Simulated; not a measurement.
# C2H5NSe: rigid scan of one bond length

How does the energy of C2H5NSe change as one bond is stretched? Wanted for C2H5NSe: a rigid scan of one bond length.

Program: an electronic-structure code, driven from Python. Level of theory: PBE+D4/def2-SVP. These are calculated values, not measurements.

### 1 Starting point

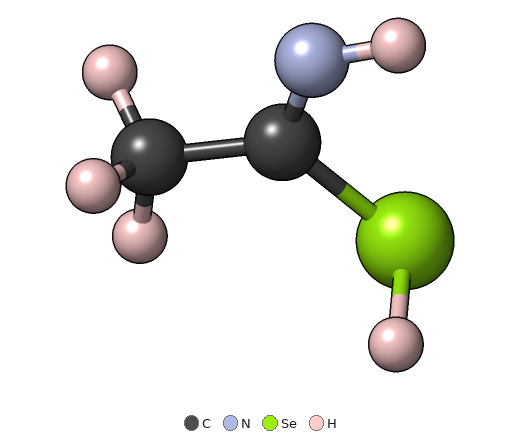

The structure that the script starts from, seen from a chosen angle (carbon dark grey, nitrogen light blue, selenium green, hydrogen pink).

The script holds or builds the structure itself.

### 2 Script

File scan_c2h5nse.py:

```python
# -*- coding: utf-8 -*-
"""Potential curve of C2H5NSe along one bond."""

import dft as az
import matplotlib.pyplot as plt
import numpy as np


def main():
    mol = (
        az.Crystal.molecule()
        .atom("C", (0.5031, 0.8087, -0.6788))
        .atom("C", (-0.0817, -0.3838, -0.0374))
        .atom("N", (0.6236, -1.4292, 0.0232))
        .atom("Se", (-1.7855, -0.383, 0.6906))
        .atom("H", (1.3649, 1.1924, -0.1716))
        .atom("H", (-0.3053, 1.6782, -0.6685))
        .atom("H", (0.7405, 0.6376, -1.7439))
        .atom("H", (0.3472, -2.2741, 0.4775))
        .atom("H", (-1.3183, 0.107, 2.092))
    )

    symbols = [site.symbol for site in mol.cartesian_sites]
    start = np.array([site.position_ang for site in mol.cartesian_sites])
    axis = (start[2] - start[1]) / np.linalg.norm(start[2] - start[1])
    moving = [2, 7]
    lengths, energies = [1.111, 1.162, 1.212, 1.263, 1.313, 1.364, 1.414, 1.49], []
    for length in lengths:
        xyz = start.copy()
        xyz[moving] += (length - np.linalg.norm(start[2] - start[1])) * axis
        point = az.Crystal.molecule()
        for symbol, place in zip(symbols, xyz):
            point = point.atom(symbol, place.tolist())
        model = (
            point.calculation()
            .basis(gaussian="def2-SVP")  # the orbital basis, by name
            .functional("pbe", dispersion="d4")
        )
        report = model.run().report
        energies.append(report["free_energy_ev"])
        print(f"r = {length:6.3f} A  E = {energies[-1]:.5f} eV  <S^2> = {abs(report['mean_field']['state']['spin_squared']):.3f}")

    # quartic fit about the minimum
    fit = np.polynomial.Polynomial.fit(lengths, np.array(energies) - min(energies), 4).convert()
    roots = [r.real for r in fit.deriv().roots() if abs(r.imag) < 1e-9 and fit.deriv(2)(r.real) > 0]
    r_e = min(roots, key=lambda r: abs(r - lengths[int(np.argmin(energies))]))
    print(f"minimum of the fit at {r_e:.4f} A, force constant {fit.deriv(2)(r_e):.2f} eV/A^2")
    plt.figure(figsize=(4.5, 3))
    plt.plot(lengths, np.array(energies) - min(energies), "o-")
    plt.xlabel("bond length (A)")
    plt.ylabel("E - E(min) (eV)")
    plt.tight_layout()
    plt.savefig("scan.png", dpi=100)


if __name__ == "__main__":
    main()
```

### 3 Launch

On the command line:

```console
python scan_c2h5nse.py
```

What it wrote:

```text
r =  1.111 A  E = -68967.66195 eV  <S^2> = 0.000
r =  1.162 A  E = -68968.42663 eV  <S^2> = 0.000
r =  1.212 A  E = -68968.82960 eV  <S^2> = 0.000
r =  1.263 A  E = -68968.97769 eV  <S^2> = 0.000
r =  1.313 A  E = -68968.93272 eV  <S^2> = 0.000
r =  1.364 A  E = -68968.74630 eV  <S^2> = 0.000
r =  1.414 A  E = -68968.46576 eV  <S^2> = 0.000
r =  1.490 A  E = -68967.92048 eV  <S^2> = 0.000
minimum of the fit at 1.2734 A, force constant 70.36 eV/A^2
```

It took 16 s on 1 thread of Arm Neoverse V2, shared host; peak memory 0.24 GiB.

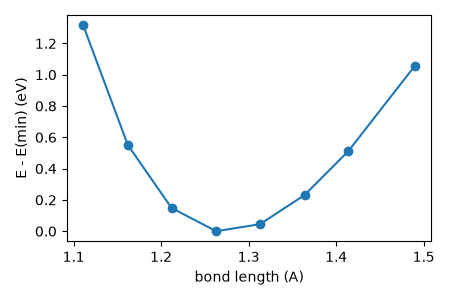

scan.png, as the script drew it.

### 4 Run by run

One row for each of the 8 runs:

```
run  distance (Å)  energy from run 4 (eV)  SCF cycles  CPU time (s)
  1          1.11                  1.3157          18           1.8
  2          1.16                  0.5511          18           1.8
  3          1.21                  0.1481          19             2
  4          1.26                  0.0000          19             2
  5          1.31                  0.0450          19             2
  6          1.36                  0.2314          19             2
  7          1.41                  0.5119          18           1.8
  8          1.49                  1.0572          20             2
```

### 5 What came out

```
                        quantity     value
bond length at the fit's minimum  1.2734 Å
                   runs compared         8
                 range of energy  1.316 eV
      lowest point, distance (Å)      1.26
```

The lowest point, at 1.26, lies inside the range. The ends stand 1.32 and 1.06 eV above it. The distance scanned is the script's pair 1, 2. The rest of the molecule is held rigid at a force-field or estimated start geometry, and the basis set is modest; single-reference methods fail as a bond breaks. The orbitals are restricted, so S² is zero by construction.
